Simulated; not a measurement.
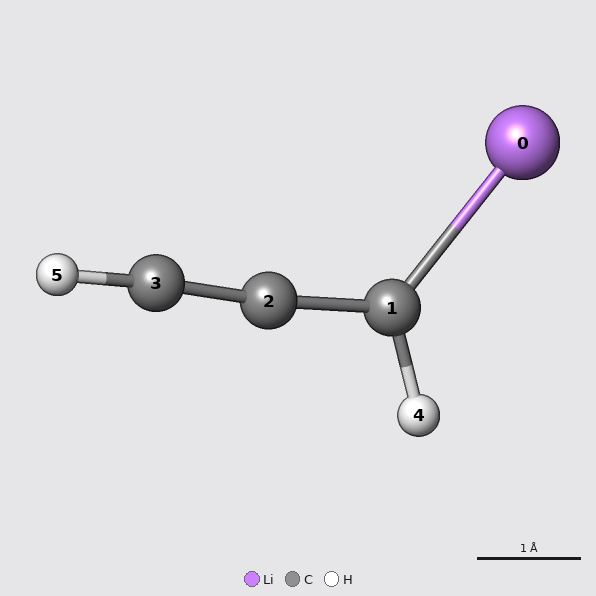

Starting geometry of the run. Atoms are numbered from 0, in the order of the input.

The calculation was set up as follows.

```yaml
crystal:
  periodic: [false, false, false]
  atoms:
    - {symbol: Li, position_ang: [0.184094, -3.058394, 0.504970]}
    - {symbol: C, position_ang: [0.163314, -1.012062, 0.901449]}
    - {symbol: C, position_ang: [0.043867, -0.019580, -0.015849]}
    - {symbol: C, position_ang: [-0.076869, 0.820734, -0.936032]}
    - {symbol: H, position_ang: [0.252422, -0.614746, 1.941958]}
    - {symbol: H, position_ang: [-0.176529, 1.597953, -1.690546]}
basis:
  gaussian: {orbitals: def2-TZVP}
total_charge: 1
hamiltonian: {xc: pbe0, dispersion: d4}
relax: {f_tol: 0.005, max_steps: 200}
```

Command:

```sh
dft run in.yaml --threads 2 --pin off --events-out ev --progress --plain --max-ram 4352MiB
```

Output (its end):

```
mean field -3334.44334725 eV, -122.5385328447 hartree, gradient 1.5e-5 eV, S^2 0.000000; 1 other end points of the search recorded, 0 dependent functions left out
the calculation of the forces begins
reference -3334.44337268 eV, -122.5385337793 hartree; 11, 11 occupied and 108, 108 virtual orbitals, 757 factors
Total energy: -3334.50360977 eV, -122.5407474514 hartree
Atom 0 at     0.182037    -3.032277     0.486642 Å, force    -0.000076    -0.001761    -0.001267 eV/Å
Atom 1 at     0.161683    -0.997513     0.899270 Å, force     0.000033     0.004867     0.000067 eV/Å
Atom 2 at     0.041034    -0.021943    -0.015591 Å, force    -0.000086    -0.003890     0.000685 eV/Å
Atom 3 at    -0.074100     0.801532    -0.919026 Å, force     0.000089     0.001872     0.001613 eV/Å
Atom 4 at     0.251265    -0.600185     1.918595 Å, force     0.000055    -0.000329     0.000390 eV/Å
Atom 5 at    -0.171620     1.564291    -1.663940 Å, force    -0.000015    -0.000759    -0.001488 eV/Å
Dipole moment:     0.049840    -1.427780     0.067464 e Å
```

The PBE0-D4/def2-TZVP run behind this (6 atoms in its input) took 11 s on 2 threads of Arm Neoverse V1. The host was shared, so the time is rough. The program was a development build.
